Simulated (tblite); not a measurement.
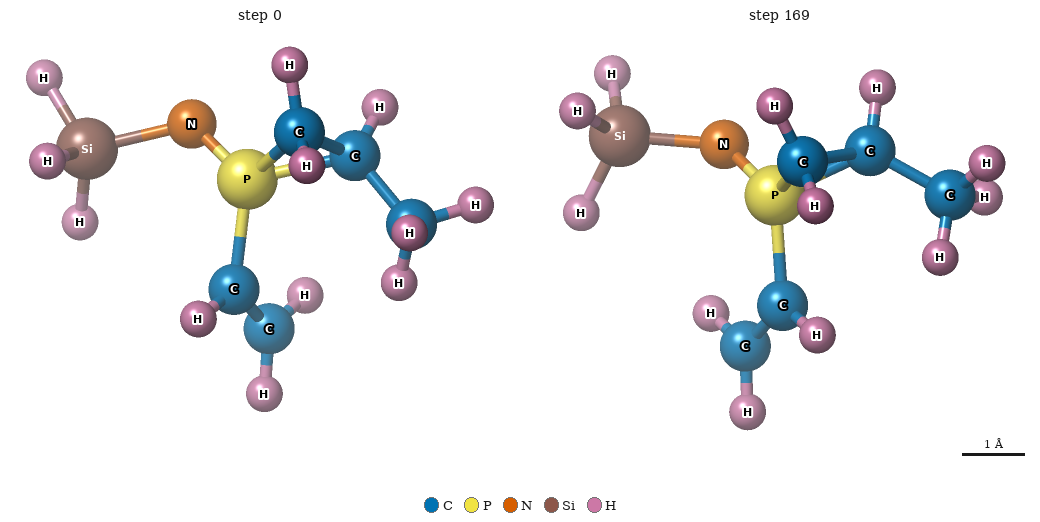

The structure of C$_{5}$H$_{12}$NPSi before (left) and after (right) a relaxation, at one scale.

A ball-and-stick model, seen at a tilt.

Computed with GFN2-xTB geometry optimisation, gas phase (tblite 0.8.0). 

Q: Summarise the run.

A: An H atom moves most after the best rigid fit: 1.89 Å. By element the largest moves are H 1.89 Å, C 0.77 Å, N 0.47 Å, Si 0.36 Å, P 0.31 Å. Near-neighbour distances that change, for instance: N–Si 1.779 → 1.723 Å, C–C 1.511 → 1.555 Å, C–H 1.118 → 1.083 Å, H–Si 1.487 → 1.460 Å. Among the angles between lasting bonds that change: C–P–C 119.5° → 108.0°, P–N–Si 120.9° → 130.4°, N–P–C 117.3° → 125.2°. Groups turn about C–P by about 80°, C–C by about 70°, N–P by about 35°. After 169 geometry steps the energy has fallen by 0.675 eV. The run took 1.5 s on 1 thread of Intel(R) Xeon(R) Platinum 8559C (shared host).
